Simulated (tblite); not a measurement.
# Geometry relaxation of C5H4N2Si

- system: C5H4N2Si
- method: GFN2-xTB geometry optimisation, gas phase (tblite 0.8.0)

It belongs to a series of runs on one base structure; here: C replaced by Si.

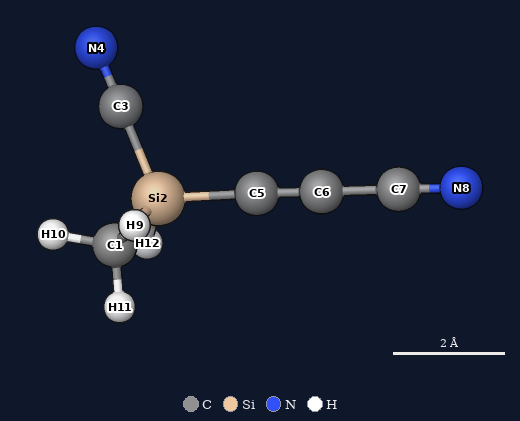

Fig. 1: The starting structure (ball-and-stick view, seen at a tilt; atoms are numbered from 1 in the order of the input). Bond lengths as drawn: C–C 1.20 to 1.43 Å, C–H 1.09 to 1.14 Å, C–N 1.16 Å, C–Si 1.81 to 1.85 Å and H–Si 1.46 Å.

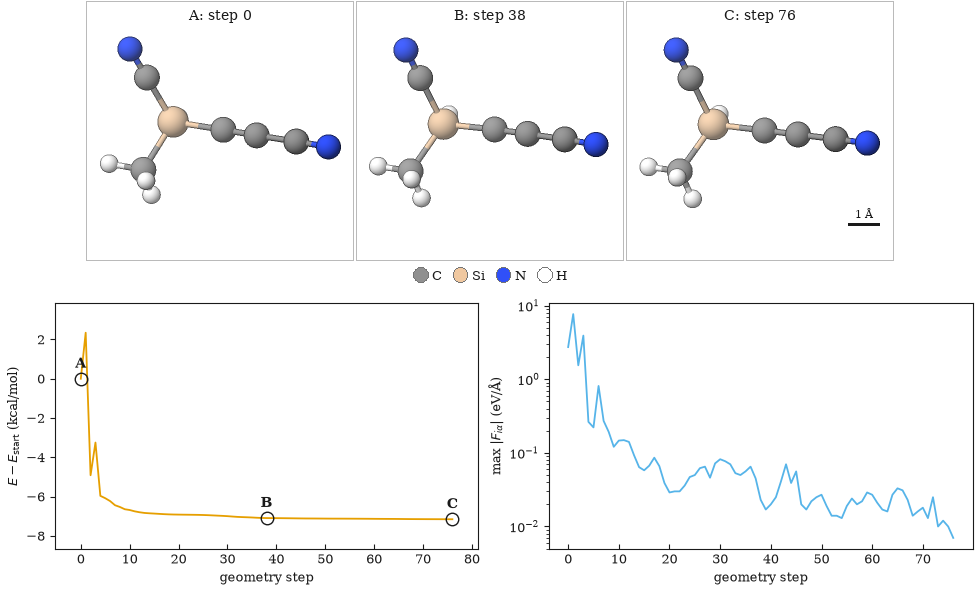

Fig. 2: Frames of the relaxation (ball-and-stick view, seen at a tilt) above the curves, on which the letters mark them (steps are counted from 0).

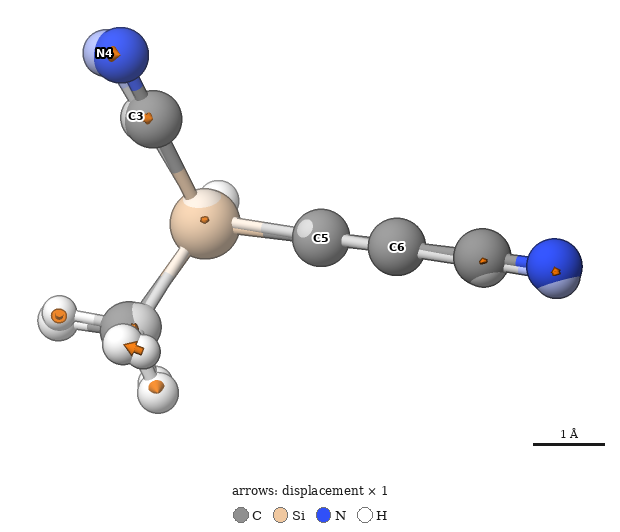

Fig. 3: Start (faint) and end (solid) with the displacements as orange arrows, at true length (ball-and-stick view, seen at a tilt). The two geometries are laid on each other by the best rigid fit. H9 moves most after the best rigid fit: 0.30 Å. Largest moves by element: H 0.30 Å, N 0.26 Å, C 0.15 Å, Si 0.09 Å. Among the contacts that change: C6–C7 1.428 → 1.364 Å, Si2–C3 1.812 → 1.873 Å, C1–H10 1.136 → 1.087 Å, C1–H11 1.129 → 1.087 Å. Among the angles that change: C3–Si2–C5 110.0° → 103.5°, C1–Si2–H12 109.0° → 115.3°, C1–Si2–C5 105.0° → 110.1°. The energy falls by 7.15 kcal/mol in 76 geometry steps. Largest force component: 2.7 eV/Å at the start, 0.007 eV/Å at the end. (Atoms are counted from 1 in the order of the input.)

The input and output of the run follow.

Input
```
{"job": {"kind": "relax", "xc": "GFN2-xTB", "basis": "xTB"}, "charge": 0, "multiplicity": 1}
C     -1.802800    -0.020900     0.769400
Si    -0.467800     0.808200    -0.213600
C      0.125800     2.281200     0.659700
N      0.498100     3.234200     1.210300
C      0.877600    -0.437700    -0.334100
C      1.745500    -1.264400    -0.441800
C      2.783500    -2.234300    -0.582200
N      3.621100    -3.031700    -0.692500
H     -1.431900    -0.570200     1.635600
H     -2.515100     0.769100     1.167400
H     -2.447900    -0.663100     0.101200
H     -0.984900     1.129000    -1.540700
```

The first line tells a small driver script what to run in tblite; the rest is the geometry in Å.

Run as:
```bash
OMP_NUM_THREADS=1 python <driver script> task.json out
```

Log
```
step      E/eV     max force
  0    -547.85589    3.375
  1    -547.75431    9.362
  2    -548.06891    2.133
  3    -547.99668    5.419
  4    -548.11433    0.304
  5    -548.11954    0.300
  6    -548.12593    1.105
  7    -548.13504    0.313
  8    -548.13891    0.265
  9    -548.14389    0.143
 10    -548.14559    0.164
 11    -548.14847    0.189
 12    -548.15052    0.185
 13    -548.15204    0.129
 14    -548.15283    0.084
 15    -548.15344    0.072
 16    -548.15410    0.080
 17    -548.15474    0.091
 18    -548.15522    0.069
 19    -548.15553    0.049
 20    -548.15573    0.043
 21    -548.15589    0.039
 22    -548.15602    0.038
 23    -548.15616    0.036
 24    -548.15633    0.047
 25    -548.15660    0.051
 26    -548.15700    0.085
 27    -548.15750    0.095
 28    -548.15802    0.069
 29    -548.15853    0.078
 30    -548.15916    0.091
 31    -548.15999    0.096
 32    -548.16075    0.097
 33    -548.16124    0.060
 34    -548.16163    0.058
 35    -548.16208    0.071
 36    -548.16266    0.084
 37    -548.16315    0.066
 38    -548.16339    0.032
 39    -548.16348    0.022
 40    -548.16354    0.022
 41    -548.16363    0.025
 42    -548.16375    0.044
 43    -548.16388    0.081
 44    -548.16402    0.043
 45    -548.16416    0.068
 46    -548.16427    0.025
 47    -548.16432    0.026
 48    -548.16436    0.032
 49    -548.16445    0.034
 50    -548.16453    0.038
 51    -548.16460    0.023
 52    -548.16463    0.016
 53    -548.16465    0.016
 54    -548.16468    0.019
 55    -548.16472    0.026
 56    -548.16478    0.029
 57    -548.16483    0.030
 58    -548.16489    0.031
 59    -548.16496    0.034
 60    -548.16505    0.034
 61    -548.16513    0.025
 62    -548.16518    0.022
 63    -548.16522    0.020
 64    -548.16527    0.031
 65    -548.16536    0.043
 66    -548.16548    0.043
 67    -548.16559    0.027
 68    -548.16566    0.015
 69    -548.16571    0.018
 70    -548.16575    0.020
 71    -548.16579    0.014
 72    -548.16583    0.030
 73    -548.16587    0.013
 74    -548.16592    0.012
 75    -548.16597    0.011
 76    -548.16597    0.007
```

Trajectory as extended XYZ (Å, eV, eV/Å), 18 of the 77 frames kept, from step=0 to step=76
```
12
Properties=species:S:1:pos:R:3:forces:R:3 step=0 energy=-547.85589
C    -1.8028   -0.0209    0.7694   -2.2010   0.2500   0.4070
Si   -0.4678    0.8082   -0.2136   -0.3750  -0.8380  -1.0690
C     0.1258    2.2812    0.6597    1.2320   2.7390   1.5400
N     0.4981    3.2342    1.2103   -0.6570  -1.6210  -0.9220
C     0.8776   -0.4377   -0.3341    0.0290   0.2940  -0.0370
C     1.7455   -1.2644   -0.4418    2.2540  -2.0380  -0.3250
C     2.7835   -2.2343   -0.5822   -0.3690   0.2380   0.0960
N     3.6211   -3.0317   -0.6925   -1.4010   1.3560   0.1730
H    -1.4319   -0.5702    1.6356   -0.2090  -0.1010  -0.2850
H    -2.5151    0.7691    1.1674    0.7300  -0.8820  -0.3220
H    -2.4479   -0.6631    0.1012    0.8290   0.4050   0.9030
H    -0.9849    1.1290   -1.5407    0.1390   0.1990  -0.1600
12
Properties=species:S:1:pos:R:3:forces:R:3 step=4 energy=-548.11433
C    -1.8443   -0.0157    0.7807   -0.0980   0.1380   0.0110
Si   -0.4764    0.7845   -0.2333    0.0670  -0.1380  -0.0570
C     0.1400    2.3000    0.6681    0.1660   0.0960   0.0120
N     0.4995    3.2404    1.2148   -0.0480  -0.0920  -0.0410
C     0.9039   -0.4504   -0.3394    0.2330  -0.0360  -0.0830
C     1.7760   -1.2895   -0.4471   -0.0740   0.1250  -0.0100
C     2.7658   -2.2210   -0.5777    0.0220  -0.0470   0.0320
N     3.5971   -3.0082   -0.6899   -0.1070   0.1020   0.0080
H    -1.4437   -0.5729    1.6228   -0.1720  -0.1180  -0.0540
H    -2.5066    0.7528    1.1654   -0.1290  -0.0320   0.1100
H    -2.4299   -0.6592    0.1275    0.0200  -0.1490   0.2640
H    -0.9802    1.1385   -1.5531    0.1210   0.1490  -0.1920
12
Properties=species:S:1:pos:R:3:forces:R:3 step=9 energy=-548.14389
C    -1.8569   -0.0041    0.7871   -0.0600  -0.0570   0.0200
Si   -0.4780    0.7822   -0.2469   -0.0830  -0.1050   0.0510
C     0.1636    2.2909    0.6548    0.0450   0.0960   0.0500
N     0.4962    3.2344    1.2133   -0.0060  -0.1210  -0.0710
C     0.9225   -0.4304   -0.3541    0.0770  -0.0360  -0.0470
C     1.7812   -1.2830   -0.4507   -0.0110   0.0540   0.0010
C     2.7652   -2.2221   -0.5720   -0.0770   0.1100   0.0020
N     3.5949   -3.0080   -0.6898    0.0180  -0.0420   0.0120
H    -1.4728   -0.5882    1.6189    0.0480   0.0730   0.0660
H    -2.5334    0.7492    1.1862    0.0200  -0.0650  -0.0200
H    -2.4359   -0.6872    0.1708   -0.0650   0.0260  -0.0080
H    -0.9455    1.1655   -1.5789    0.0950   0.0670  -0.0550
12
Properties=species:S:1:pos:R:3:forces:R:3 step=13 energy=-548.15204
C    -1.8707   -0.0150    0.7941    0.0280   0.0100  -0.0190
Si   -0.4943    0.7722   -0.2473    0.0720  -0.0160  -0.0340
C     0.1725    2.2796    0.6455   -0.0930  -0.0890   0.0000
N     0.5014    3.2216    1.2059    0.0680   0.0240   0.0020
C     0.9308   -0.4154   -0.3694   -0.0690  -0.0120   0.0090
C     1.7864   -1.2717   -0.4530    0.0190   0.0260  -0.0180
C     2.7667   -2.2138   -0.5719    0.0410  -0.0020  -0.0110
N     3.5890   -3.0097   -0.6852   -0.0730   0.0550   0.0230
H    -1.4739   -0.5788    1.6351    0.0180   0.0140  -0.0080
H    -2.5451    0.7376    1.1925   -0.0200   0.0270  -0.0060
H    -2.4581   -0.6975    0.1861   -0.0150  -0.0310   0.0140
H    -0.9034    1.1902   -1.5937    0.0250  -0.0060   0.0480
12
Properties=species:S:1:pos:R:3:forces:R:3 step=18 energy=-548.15522
C    -1.8734   -0.0157    0.7921   -0.0260  -0.0090   0.0140
Si   -0.4962    0.7668   -0.2497   -0.0660  -0.0080   0.0180
C     0.1583    2.2678    0.6528    0.0300   0.0250   0.0300
N     0.5174    3.2093    1.1960    0.0200  -0.0060   0.0090
C     0.9211   -0.4196   -0.3724   -0.0050  -0.0150   0.0090
C     1.7922   -1.2585   -0.4591    0.0020   0.0130  -0.0100
C     2.7689   -2.2018   -0.5734    0.0250  -0.0140  -0.0040
N     3.5808   -3.0081   -0.6786    0.0190  -0.0100   0.0070
H    -1.4693   -0.5701    1.6363    0.0050   0.0100  -0.0020
H    -2.5490    0.7381    1.1888    0.0040   0.0140  -0.0190
H    -2.4654   -0.7071    0.1975    0.0180  -0.0110   0.0020
H    -0.8841    1.1981   -1.5917   -0.0270   0.0120  -0.0530
12
Properties=species:S:1:pos:R:3:forces:R:3 step=22 energy=-548.15602
C    -1.8774   -0.0164    0.7931    0.0070   0.0030  -0.0080
Si   -0.5032    0.7664   -0.2505    0.0300   0.0130  -0.0190
C     0.1579    2.2649    0.6580    0.0160  -0.0110  -0.0150
N     0.5265    3.2058    1.1958    0.0110  -0.0190   0.0120
C     0.9161   -0.4229   -0.3714   -0.0040  -0.0030  -0.0010
C     1.7951   -1.2537   -0.4628   -0.0020  -0.0040  -0.0030
C     2.7724   -2.1990   -0.5744   -0.0110   0.0180   0.0000
N     3.5816   -3.0087   -0.6754    0.0040   0.0120   0.0070
H    -1.4679   -0.5665    1.6371   -0.0080   0.0150   0.0180
H    -2.5513    0.7410    1.1851   -0.0190  -0.0110  -0.0040
H    -2.4651   -0.7131    0.2015   -0.0080  -0.0060   0.0010
H    -0.8835    1.2014   -1.5974   -0.0170  -0.0070   0.0130
12
Properties=species:S:1:pos:R:3:forces:R:3 step=27 energy=-548.15750
C    -1.8817   -0.0152    0.7903   -0.0100   0.0130   0.0130
Si   -0.5070    0.7687   -0.2594   -0.0650  -0.0440   0.0530
C     0.1743    2.2534    0.6575    0.0030   0.0010  -0.0130
N     0.5548    3.1833    1.2065    0.0070  -0.0310  -0.0010
C     0.9035   -0.4309   -0.3716    0.0130   0.0260  -0.0370
C     1.7969   -1.2449   -0.4724   -0.0260   0.0010   0.0100
C     2.7773   -2.1863   -0.5763    0.0120  -0.0260   0.0120
N     3.5864   -2.9980   -0.6635    0.0100   0.0210  -0.0050
H    -1.4721   -0.5445    1.6492   -0.0030   0.0170  -0.0340
H    -2.5682    0.7378    1.1706    0.0060   0.0090  -0.0270
H    -2.4652   -0.7280    0.2111    0.0520   0.0170   0.0070
H    -0.8978    1.2039   -1.6032    0.0020  -0.0030   0.0230
12
Properties=species:S:1:pos:R:3:forces:R:3 step=31 energy=-548.15999
C    -1.8933   -0.0090    0.7899   -0.0290  -0.0090   0.0260
Si   -0.5258    0.7636   -0.2634    0.0770   0.0340  -0.0470
C     0.2023    2.2284    0.6501   -0.0320   0.0010   0.0430
N     0.6093    3.1311    1.2249    0.0110  -0.0220  -0.0330
C     0.8848   -0.4352   -0.3866    0.0180   0.0110  -0.0440
C     1.7930   -1.2328   -0.4856    0.0020  -0.0430   0.0190
C     2.7842   -2.1661   -0.5749   -0.0340   0.0160   0.0140
N     3.6004   -2.9721   -0.6442    0.0190   0.0150  -0.0120
H    -1.4798   -0.5004    1.6656    0.0120  -0.0270   0.0600
H    -2.6008    0.7372    1.1366   -0.0360   0.0640   0.0060
H    -2.4506   -0.7521    0.2281   -0.0020  -0.0430  -0.0390
H    -0.9224    1.2068   -1.6018   -0.0060   0.0030   0.0060
12
Properties=species:S:1:pos:R:3:forces:R:3 step=36 energy=-548.16266
C    -1.9035   -0.0043    0.7932    0.0290  -0.0060  -0.0100
Si   -0.5320    0.7628   -0.2710   -0.0650  -0.0400   0.0340
C     0.2140    2.2063    0.6561    0.0090   0.0130   0.0180
N     0.6569    3.0906    1.2324    0.0050   0.0190   0.0000
C     0.8770   -0.4340   -0.4137   -0.0070   0.0010  -0.0080
C     1.7847   -1.2345   -0.4886   -0.0250   0.0050   0.0050
C     2.7862   -2.1547   -0.5694    0.0440  -0.0490  -0.0010
N     3.6181   -2.9453   -0.6340    0.0000   0.0190  -0.0060
H    -1.4919   -0.4683    1.6888   -0.0390   0.0380  -0.0290
H    -2.6288    0.7443    1.1082    0.0420  -0.0520  -0.0280
H    -2.4350   -0.7749    0.2381    0.0070   0.0350   0.0340
H    -0.9446    1.2114   -1.6013   -0.0010   0.0170  -0.0080
12
Properties=species:S:1:pos:R:3:forces:R:3 step=40 energy=-548.16354
C    -1.9071   -0.0027    0.7927   -0.0080  -0.0040  -0.0010
Si   -0.5407    0.7606   -0.2739    0.0200   0.0100   0.0000
C     0.2247    2.1922    0.6605    0.0060   0.0010  -0.0020
N     0.6886    3.0651    1.2378   -0.0120   0.0040  -0.0090
C     0.8685   -0.4358   -0.4289   -0.0030  -0.0160   0.0060
C     1.7792   -1.2342   -0.4921   -0.0010  -0.0110  -0.0030
C     2.7896   -2.1472   -0.5669   -0.0120   0.0060  -0.0020
N     3.6305   -2.9281   -0.6268    0.0120   0.0020  -0.0050
H    -1.5030   -0.4415    1.7019    0.0040  -0.0020   0.0080
H    -2.6431    0.7413    1.0859   -0.0050   0.0130  -0.0110
H    -2.4273   -0.7871    0.2495   -0.0060  -0.0170   0.0040
H    -0.9587    1.2167   -1.6012    0.0060   0.0140   0.0140
12
Properties=species:S:1:pos:R:3:forces:R:3 step=45 energy=-548.16416
C    -1.9115   -0.0041    0.7912    0.0140   0.0170  -0.0010
Si   -0.5401    0.7585   -0.2724   -0.0290  -0.0300   0.0040
C     0.2343    2.1837    0.6631   -0.0210  -0.0440  -0.0280
N     0.7013    3.0573    1.2358    0.0200   0.0560   0.0320
C     0.8597   -0.4469   -0.4351   -0.0180   0.0120   0.0100
C     1.7726   -1.2424   -0.4952    0.0020  -0.0100   0.0010
C     2.7907   -2.1457   -0.5672    0.0260  -0.0150  -0.0140
N     3.6446   -2.9126   -0.6269    0.0010  -0.0030  -0.0010
H    -1.5120   -0.4224    1.7121    0.0000   0.0090   0.0130
H    -2.6523    0.7438    1.0617   -0.0180   0.0000   0.0070
H    -2.4250   -0.8034    0.2632    0.0150   0.0050  -0.0200
H    -0.9610    1.2334   -1.5916    0.0070   0.0040  -0.0020
12
Properties=species:S:1:pos:R:3:forces:R:3 step=49 energy=-548.16445
C    -1.9104   -0.0033    0.7920   -0.0110   0.0010   0.0030
Si   -0.5392    0.7566   -0.2699    0.0250   0.0230  -0.0030
C     0.2332    2.1867    0.6624    0.0010   0.0110   0.0140
N     0.6918    3.0666    1.2338   -0.0140  -0.0220  -0.0190
C     0.8604   -0.4497   -0.4305    0.0110  -0.0180   0.0040
C     1.7711   -1.2482   -0.4937    0.0040   0.0020  -0.0050
C     2.7916   -2.1499   -0.5700   -0.0160   0.0140  -0.0010
N     3.6467   -2.9151   -0.6311    0.0060  -0.0060  -0.0050
H    -1.5119   -0.4242    1.7123   -0.0070   0.0050   0.0070
H    -2.6516    0.7441    1.0632   -0.0120  -0.0050   0.0050
H    -2.4224   -0.8001    0.2584    0.0080   0.0010   0.0020
H    -0.9581    1.2357   -1.5885    0.0070  -0.0050  -0.0030
12
Properties=species:S:1:pos:R:3:forces:R:3 step=54 energy=-548.16468
C    -1.9141   -0.0005    0.7930    0.0030   0.0000   0.0010
Si   -0.5392    0.7558   -0.2694   -0.0120  -0.0130   0.0080
C     0.2368    2.1805    0.6649    0.0010   0.0040  -0.0020
N     0.6987    3.0608    1.2323    0.0050   0.0120   0.0110
C     0.8553   -0.4573   -0.4309   -0.0050   0.0100   0.0010
C     1.7702   -1.2505   -0.4976    0.0000   0.0020   0.0010
C     2.7940   -2.1478   -0.5728    0.0090  -0.0110  -0.0020
N     3.6532   -2.9089   -0.6319   -0.0070   0.0050  -0.0060
H    -1.5192   -0.4098    1.7203   -0.0010   0.0060  -0.0010
H    -2.6639    0.7423    1.0540    0.0010   0.0000  -0.0100
H    -2.4155   -0.8066    0.2637    0.0010  -0.0010   0.0010
H    -0.9552    1.2414   -1.5869    0.0070  -0.0130   0.0000
12
Properties=species:S:1:pos:R:3:forces:R:3 step=58 energy=-548.16489
C    -1.9158    0.0013    0.7944   -0.0050  -0.0030  -0.0020
Si   -0.5373    0.7549   -0.2639    0.0070   0.0060  -0.0010
C     0.2375    2.1835    0.6674    0.0000   0.0030   0.0030
N     0.6963    3.0665    1.2334   -0.0040  -0.0080  -0.0030
C     0.8539   -0.4615   -0.4273    0.0110   0.0060   0.0070
C     1.7702   -1.2528   -0.4996   -0.0080  -0.0120   0.0160
C     2.7933   -2.1514   -0.5761    0.0070   0.0220  -0.0200
N     3.6564   -2.9073   -0.6408   -0.0080  -0.0100   0.0020
H    -1.5252   -0.4010    1.7265   -0.0070   0.0030   0.0000
H    -2.6716    0.7415    1.0452    0.0060   0.0050  -0.0060
H    -2.4099   -0.8092    0.2648    0.0010  -0.0080   0.0080
H    -0.9465    1.2347   -1.5854   -0.0010  -0.0040  -0.0020
12
Properties=species:S:1:pos:R:3:forces:R:3 step=63 energy=-548.16522
C    -1.9204    0.0038    0.7952    0.0050   0.0010   0.0000
Si   -0.5349    0.7541   -0.2574   -0.0080  -0.0120  -0.0040
C     0.2399    2.1841    0.6721   -0.0060  -0.0060  -0.0030
N     0.6998    3.0676    1.2364   -0.0030  -0.0050   0.0000
C     0.8534   -0.4649   -0.4210    0.0070   0.0090   0.0160
C     1.7679   -1.2575   -0.4993    0.0090   0.0090  -0.0020
C     2.7960   -2.1488   -0.5865    0.0010  -0.0160   0.0080
N     3.6595   -2.9043   -0.6526   -0.0020   0.0010  -0.0110
H    -1.5392   -0.3810    1.7385    0.0010   0.0060   0.0030
H    -2.6849    0.7417    1.0249    0.0020   0.0030  -0.0070
H    -2.4006   -0.8202    0.2735    0.0010   0.0010  -0.0020
H    -0.9353    1.2249   -1.5849   -0.0080   0.0080   0.0010
12
Properties=species:S:1:pos:R:3:forces:R:3 step=67 energy=-548.16559
C    -1.9216    0.0053    0.7958   -0.0050   0.0000   0.0070
Si   -0.5314    0.7517   -0.2531   -0.0090  -0.0140   0.0040
C     0.2334    2.1868    0.6749    0.0000   0.0030  -0.0050
N     0.6904    3.0732    1.2367    0.0010   0.0070   0.0090
C     0.8636   -0.4614   -0.4004   -0.0030  -0.0010  -0.0100
C     1.7726   -1.2581   -0.4961    0.0060   0.0040   0.0100
C     2.7957   -2.1537   -0.5945    0.0230  -0.0140   0.0040
N     3.6572   -2.9104   -0.6737   -0.0120   0.0010  -0.0070
H    -1.5493   -0.3679    1.7479   -0.0010   0.0150  -0.0200
H    -2.6902    0.7447    1.0091    0.0050  -0.0150  -0.0060
H    -2.3940   -0.8259    0.2776    0.0020   0.0110   0.0090
H    -0.9251    1.2151   -1.5855   -0.0060   0.0040   0.0060
12
Properties=species:S:1:pos:R:3:forces:R:3 step=72 energy=-548.16583
C    -1.9299    0.0101    0.7961    0.0150   0.0060  -0.0150
Si   -0.5321    0.7470   -0.2486    0.0010  -0.0020  -0.0030
C     0.2410    2.1786    0.6788    0.0020   0.0020   0.0040
N     0.7057    3.0597    1.2430   -0.0070  -0.0020  -0.0010
C     0.8610   -0.4688   -0.3967    0.0020  -0.0070  -0.0080
C     1.7742   -1.2607   -0.4950    0.0010   0.0090   0.0080
C     2.8019   -2.1507   -0.6013   -0.0020   0.0050   0.0020
N     3.6671   -2.9016   -0.6907    0.0010  -0.0110  -0.0040
H    -1.5704   -0.3251    1.7654    0.0160  -0.0060   0.0250
H    -2.7141    0.7412    0.9706   -0.0200   0.0220   0.0030
H    -2.3792   -0.8441    0.2974   -0.0050  -0.0190  -0.0140
H    -0.9240    1.2139   -1.5803   -0.0030   0.0010   0.0010
12
Properties=species:S:1:pos:R:3:forces:R:3 step=76 energy=-548.16597
C    -1.9283    0.0100    0.7955    0.0020  -0.0010   0.0020
Si   -0.5297    0.7468   -0.2485   -0.0010  -0.0010   0.0000
C     0.2354    2.1830    0.6785    0.0030  -0.0060   0.0000
N     0.6944    3.0670    1.2426   -0.0050   0.0030   0.0020
C     0.8663   -0.4667   -0.3933   -0.0040   0.0010  -0.0030
C     1.7798   -1.2587   -0.4888    0.0000   0.0010  -0.0010
C     2.8027   -2.1537   -0.6008    0.0020  -0.0010   0.0020
N     3.6613   -2.9114   -0.6981   -0.0060   0.0020   0.0010
H    -1.5661   -0.3303    1.7631   -0.0020   0.0030   0.0000
H    -2.7108    0.7432    0.9752    0.0070   0.0000  -0.0010
H    -2.3816   -0.8413    0.2941    0.0050  -0.0010  -0.0010
H    -0.9223    1.2114   -1.5808    0.0000   0.0000  -0.0010
```

Key numbers

| quantity | value |
| --- | --- |
| outcome | converged |
| total energy | −548.1660 eV |
| hardware | 1 CPU thread, shared host |
| wall time | 0.73 s |
| peak memory | 0.18 GiB |

Hardware: one thread of Arm Neoverse N1. The machine was shared with other jobs.
